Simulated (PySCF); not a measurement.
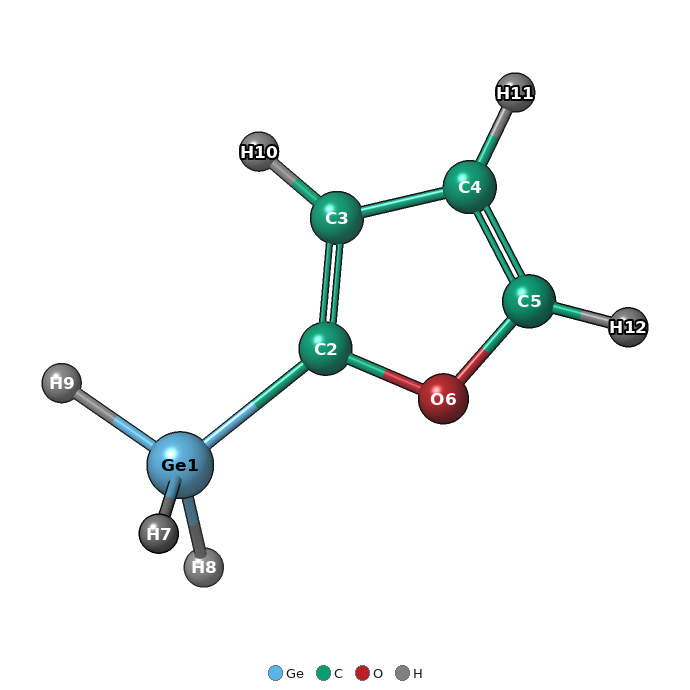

The atoms are numbered. Computed geometry: PBE0-D3(BJ)/def2-SVP optimisation. No frequency run is at hand to confirm it as a minimum.

List the bonds and their lengths.

| bond | length (Å) |
| --- | --- |
| Ge1–C2 | 1.932 |
| Ge1–H7 | 1.539 |
| Ge1–H8 | 1.538 |
| Ge1–H9 | 1.537 |
| C2–C3 | 1.370 |
| C2–O6 | 1.360 |
| C3–C4 | 1.428 |
| C3–H10 | 1.088 |
| C4–C5 | 1.363 |
| C4–H11 | 1.088 |
| C5–O6 | 1.345 |
| C5–H12 | 1.087 |

The PBE0-D3(BJ)/def2-SVP geometry optimisation behind this (12 atoms in its input) took 1.7 min on one thread (processor not recorded).
